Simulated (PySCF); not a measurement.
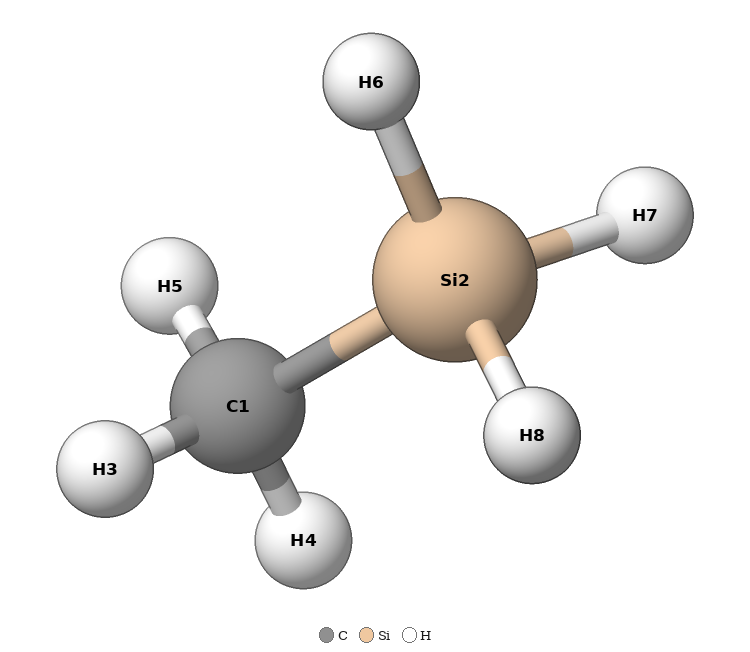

The computed structure is the end point of a PBE0-D3(BJ)/def2-TZVP optimisation. No frequency run is at hand to confirm it as a minimum. Method: PBE0/pcJ-2 indirect spin-spin coupling, non-relativistic, gas phase (PySCF 2.14.0). Isotopes: 13C, 1H, 29Si.

Give the spin–spin coupling constants of these pairs, with the number of bonds between them: C1/Si2, C1/H4, C1/H5, C1/H3, Si2/H8, Si2/H5, Si2/H4, H4/H5, H3/H7, H4/H6, H4/H7.

```csv
pair,bonds apart,J (Hz)
"C1, Si2",1,−46.1
"C1, H4",1,121.6
"C1, H5",1,121.3
"C1, H3",1,121.8
"Si2, H8",1,−191.6
"Si2, H5",2,7.9
"Si2, H4",2,7.8
"H4, H5",2,−15.2
"H3, H7",3,12.3
"H4, H6",3,12.3
"H4, H7",3,1.9
```

Timing: the PBE0/pcJ-2 indirect spin-spin coupling run behind this (8 atoms in its input) took 20 s on one thread of Intel Xeon Platinum 8259CL, with a peak memory of 0.85 GiB. The host was shared, so the time is rough.
